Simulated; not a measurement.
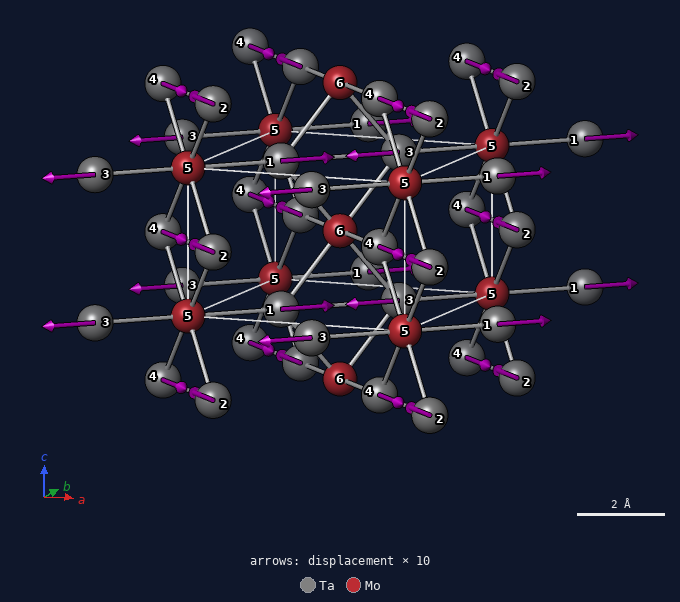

A relaxation of crystalline Ta2Mo (built on the rutile_136 type) (coarse preliminary run). The starting structure is drawn; purple arrows show the displacements (the part carried along by the change of the cell is left out), magnified 10 times.

Style: ball-and-stick. Shown: the cell of the calculation, slightly off an axis.

Case: rutile type (P4_2/mnm, No. 136).

Theory: DFT PBE, scalar-relativistic, plane waves, PAW. (plane-wave cutoff 420 eV; k-point mesh 4 × 4 × 6; occupations gaussian; smearing width 0.1 eV; no spin polarisation; cell and atoms relaxed; force threshold 0.04 eV/Å; at most 70 steps)

Question: Atoms of which element are displaced furthest, and by how much?

Answer: Tantalum: up to 0.14 Å, against 0.00 Å for molybdenum.

Question: Describe the change and its energy.

Answer: Over 9 accepted moves (13 points after the start) the energy falls by 5.894 eV per cell of the calculation. The largest force component goes from 1.7 to 0.00014 eV/Å. Pressure: 62.88 GPa at the start and −0.03 GPa at the end. The line search rejected the trial steps at points 6, 7 of the run, counted from 0. At 2 points the geometry stayed and the basis and grid were re-selected for the new cell (energy shift of 0.113 eV per cell of the calculation at most each time). The largest moves relative to the cell, 0.14 Å, are those of Ta1, Ta2, Ta3 and Ta4. Ta1 goes along [1 1 0]. Mo stays in place. The volume changes by +27.9 %, with a = b 5.414 → 5.385 Å (−0.5 %), c 3.487 → 4.509 Å (+29.3 %). Among the contacts that change: Ta1–Mo6 2.291 → 2.623 Å, Ta1–Ta2 3.277 → 3.601 Å, Ta1–Ta3 2.971 → 2.682 Å, Ta1–Mo5 2.343 → 2.467 Å. Among the angles between lasting bonds that change: Ta1–Mo6–Ta1 99.1° → 118.5°, Ta1–Mo6–Ta3 80.9° → 61.5°, Mo5–Ta2–Mo5 99.1° → 118.5°. The space group stays P4_2/mnm (No. 136).

The PBE cell relaxation behind this (6 atoms in its input) took 1.9 min (wall time) on one thread of Arm Neoverse V1, with a peak memory of 0.44 GiB. The command was `dft run input.yaml --threads 1 --pin off --max-ram 2560MiB --backend cpu --events-out ev --progress --plain --runs-dir out`. The host was shared, and the program was a development build.
